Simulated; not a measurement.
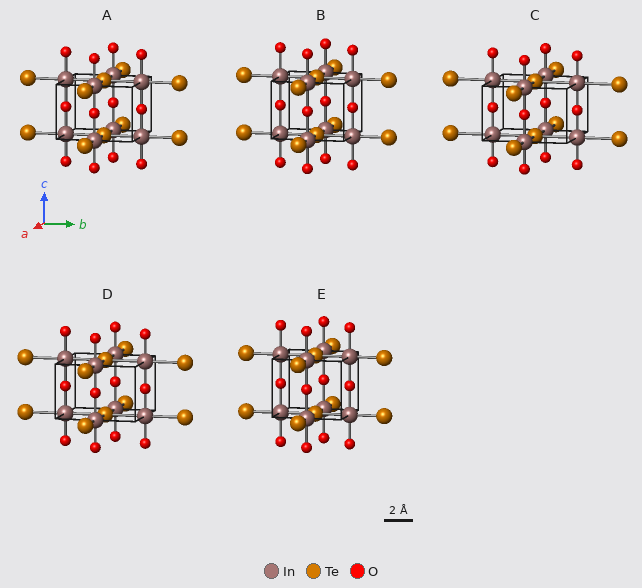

5 geometries from one relaxation of solid In2TeO2 (a generated structure, set up in P4/mmm) (coarse preliminary run), in shuffled order. Style: ball-and-stick. Shown: the cell of the calculation, slightly off an axis.

Method: DFT PBE, scalar-relativistic, plane waves, PAW. Settings: plane-wave cutoff 420 eV; k-point mesh 4 × 4 × 4; occupations gaussian; smearing width 0.1 eV; no spin polarisation; cell and atoms relaxed; force threshold 0.04 eV/Å; at most 70 steps.

Put them in the order of the run, from the start to the converged end.

E, B, A, D, C. They are steps 0, 1, 2, 4, 8, at +3.141 eV per cell of the calculation, +1.719 eV per cell of the calculation, +0.800 eV per cell of the calculation, +0.493 eV per cell of the calculation relative to the last. The energy falls by 3.141 eV per cell of the calculation in 6 accepted moves (8 points after the start). All forces vanish by symmetry, so only the cell relaxes. Pressure: 13.85 GPa at the start and 0.25 GPa at the end. The SCF was repeated twice at an unchanged geometry on a basis and grid sized afresh for the cell, which shifted the energy by 0.309 eV per cell of the calculation at most. The atoms keep their places relative to the cell (all moves are under 0.005 Å). The volume changes by +40.0 %, with a = b 5.097 → 6.234 Å (+22.3 %), c 4.210 → 3.940 Å (−6.4 %). Among the contacts that change: In–Te 2.548 → 3.117 Å, In–O 2.105 → 1.970 Å. The space group stays P4/mmm (No. 123). Cost: 95 s on 1 thread of Intel(R) Xeon(R) Processor @ 2.50GHz (Skylake/Cascade Lake), on a shared host, peak memory 0.46 GiB.

Limits of the set-up: the k-point mesh is coarse for a cell with partly filled bands.
